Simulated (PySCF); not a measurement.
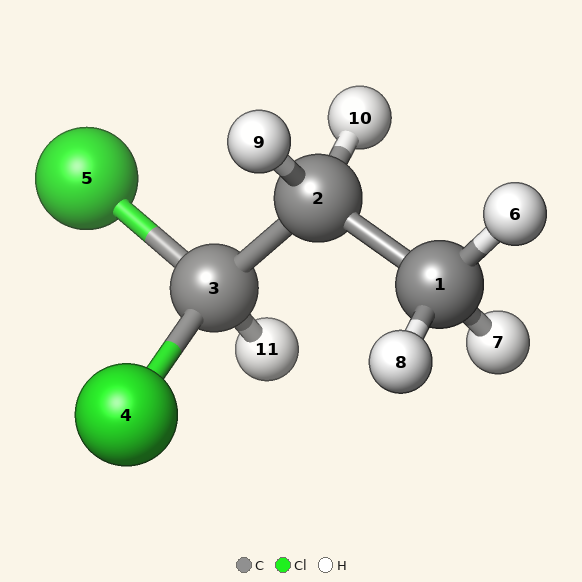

The atoms are numbered. The computed structure is the end point of a PBE0-D3(BJ)/def2-TZVP optimisation. No frequency run is at hand to confirm it as a minimum.

Question: What is the geometry at C3?

Answer: C3 has 4 neighbours (C2 at 1.51, Cl4 at 1.78, Cl5 at 1.78, H11 at 1.09 Å); the arrangement is tetrahedral.

Question: Describe the coordination of atom 2.

Answer: C2 has 4 neighbours (C1 at 1.52, C3 at 1.51, H9 at 1.09, H10 at 1.09 Å); the arrangement is tetrahedral.

Question: How are the neighbours of atom 1 arranged?

Answer: C1 has 4 neighbours (C2 at 1.52, H6 at 1.09, H7 at 1.09, H8 at 1.09 Å); the arrangement is tetrahedral.

Question: What is the dihedral angle C1–C2–C3–Cl5?

Answer: 174° in size, that is anti.

Time and hardware: the PBE0-D3(BJ)/def2-TZVP geometry optimisation behind this (11 atoms in its input) took 64 s of wall time on one thread of AMD EPYC 9R45, with a peak memory of 0.93 GiB. The host was shared with other jobs.
